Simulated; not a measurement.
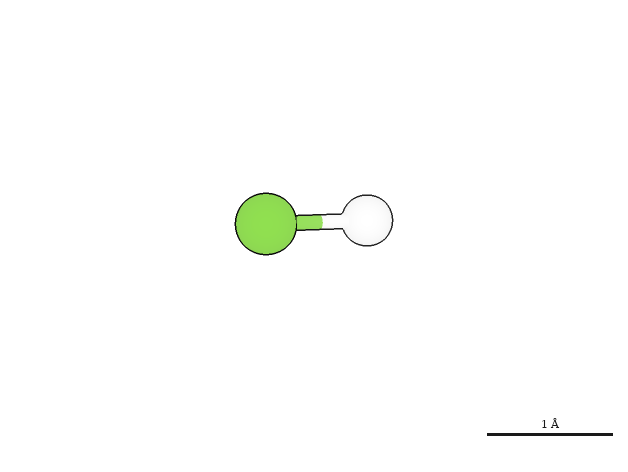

Rendered structure (ball-and-stick style). Colours: fluorine green, hydrogen white.

Computed geometry: PBE0-D4/def2-TZVP optimisation.

Which formula does it have?

HF, 2 atoms: 1 hydrogen and 1 fluorine.

What is the point group of this geometry?

C∞v.

How many bonds of each kind are drawn?

1 F–H. Sticks follow a distance rule.

Time and hardware: the PBE0-D4/def2-TZVP relaxation behind this (2 atoms in its input) needed 0.9 s on 2 threads of Arm Neoverse V1. The host was shared, and the program was a development build.
